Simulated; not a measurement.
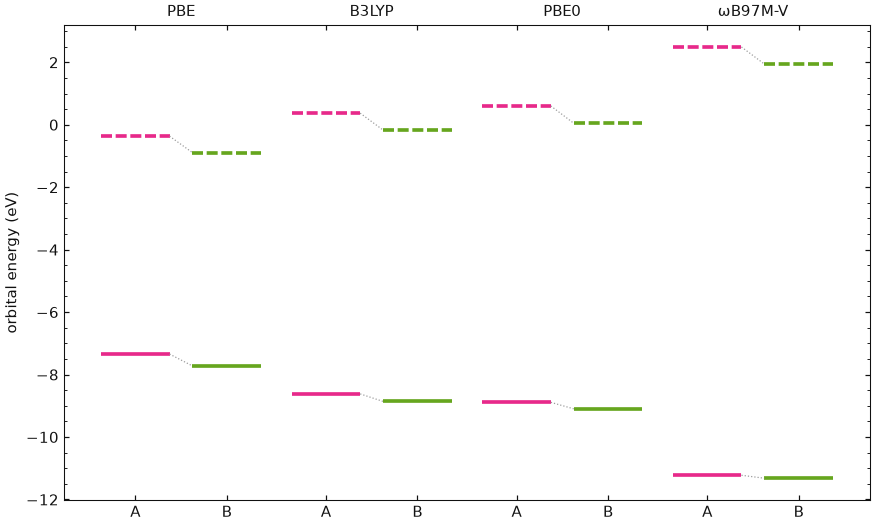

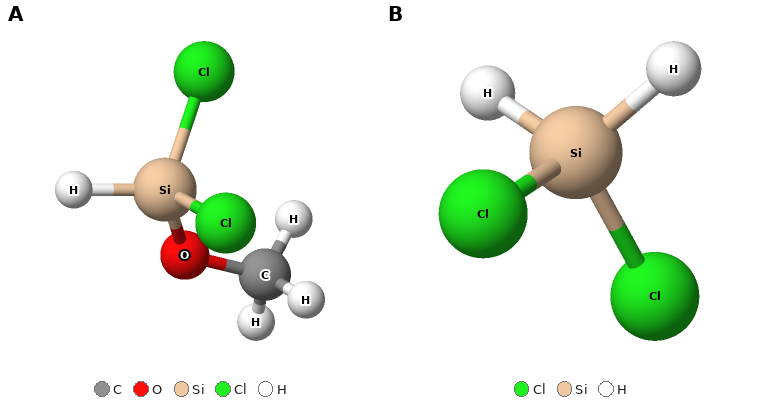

One change: A, CH₄Cl₂OSi (SMILES CO[SiH](Cl)Cl), becomes B, SiH₂Cl₂ (SMILES Cl[SiH2]Cl). CH₃O (bound through O) on Si is replaced by H. HOMO (solid) and LUMO (dashed) computed in def2-TZVPP at PBE0-D4/def2-TZVP geometries, both minima by their frequencies, gas phase. Empty levels above zero depend strongly on the basis.

What does the change do to HOMO and LUMO?

PBE: the HOMO falls by 0.38 eV, the LUMO falls by 0.53 eV, and the separation goes from 6.98 to 6.83 eV. B3LYP: the HOMO falls by 0.24 eV, the LUMO falls by 0.54 eV, and the separation goes from 8.99 to 8.69 eV. PBE0: the HOMO falls by 0.21 eV, the LUMO falls by 0.55 eV, and the separation goes from 9.49 to 9.15 eV. ωB97M-V: the HOMO falls by 0.10 eV, the LUMO falls by 0.55 eV, and the separation goes from 13.71 to 13.26 eV.

Do the functionals agree on the effect?

They agree on the direction for both levels; the HOMO shift lies between −0.38 and −0.10 eV and the LUMO shift between −0.55 and −0.53 eV, while the separations themselves differ by up to 6.7 eV between functionals.

Note: one conformer of each flexible molecule.
